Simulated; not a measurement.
**How basis sets differ on GeSiNH6 (SMILES [SiH3][N][GeH3])**

GeSiNH6 has 9 atoms, charge 0, and is taken as a doublet. SMILES: `[SiH3][N][GeH3]`. The coordinates come from a PBE0-D4/def2-TZVP relaxation.

Each level gives the dipole moment (D). The values are calculated.

```csv
level,kind,program,value (D),CPU time
UHF/STO-3G,Hartree–Fock,unnamed code,1.26,1.8 s
UHF/3-21G,Hartree–Fock,unnamed code,1.52,3.8 s
UHF/6-31G* (spherical functions),Hartree–Fock,unnamed code,1.31,9.6 s
UHF/def2-SVP,Hartree–Fock,unnamed code,1.25,13 s
```

All-electron rows without a relativistic Hamiltonian named are non-relativistic. The values span 1.25 to 1.52 D. Sets without polarisation functions give poor dipoles. Times are those of the runs behind each value, whatever else they computed, on shared processors: orders of magnitude only.

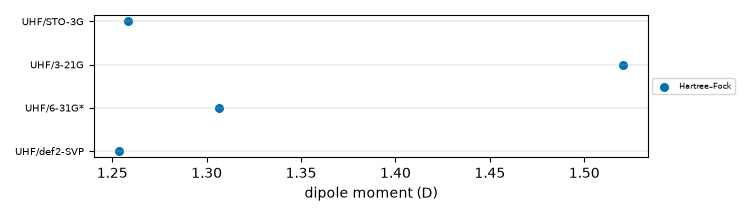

The values of the table, level by level.

Hardware used for the timed runs behind this: one thread of Arm Neoverse V1. The hosts were shared, and the program was a development build.
